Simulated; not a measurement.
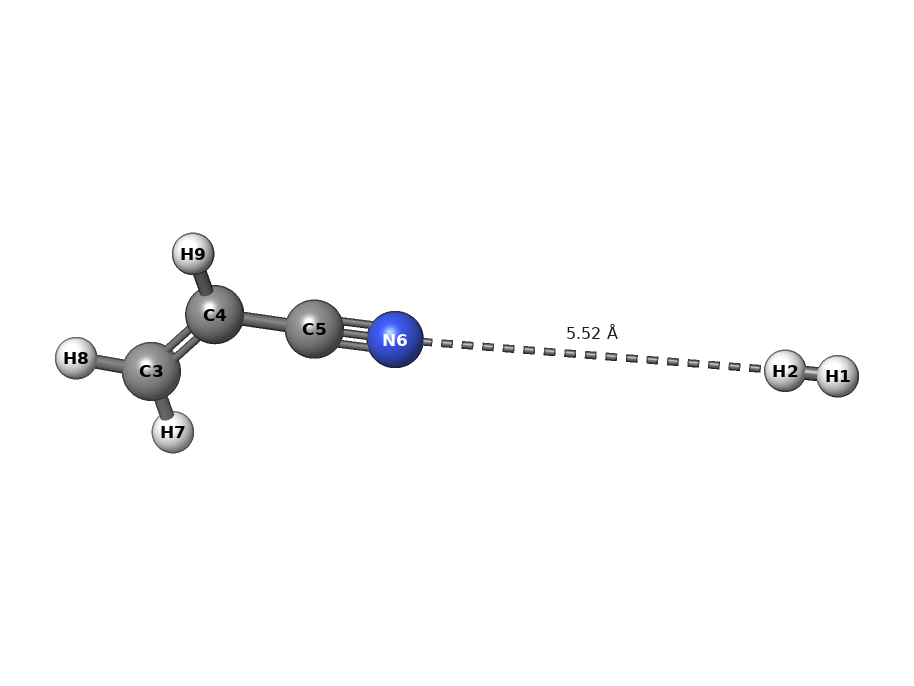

Two molecules or ions; the broken line marks their closest contact (measured against van der Waals radii). Geometry: a pair of rigid molecules at a changed separation. Program: an electronic-structure code.

Q: Which two species are they?

A: H2 and C3H3N (`C=CC#N.[H][H]`).

Give the counterpoise-corrected interaction energy (kJ/mol, monomers kept as in the pair) with RHF-CCSD(T) (frozen core)/def2-TZVPPD.

```
                                level  interaction energy (kJ/mol)
RHF-CCSD(T) (frozen core)/def2-TZVPPD                         −0.3
```

Run times: 3 timed runs behind this (CCSD(T)/def2-TZVPPD; inputs of 2 to 9 atoms) took 4.7 to 18 s of wall time each, on 4 threads of Intel Xeon 6975P-C. The hosts were shared, and the program was a development build.
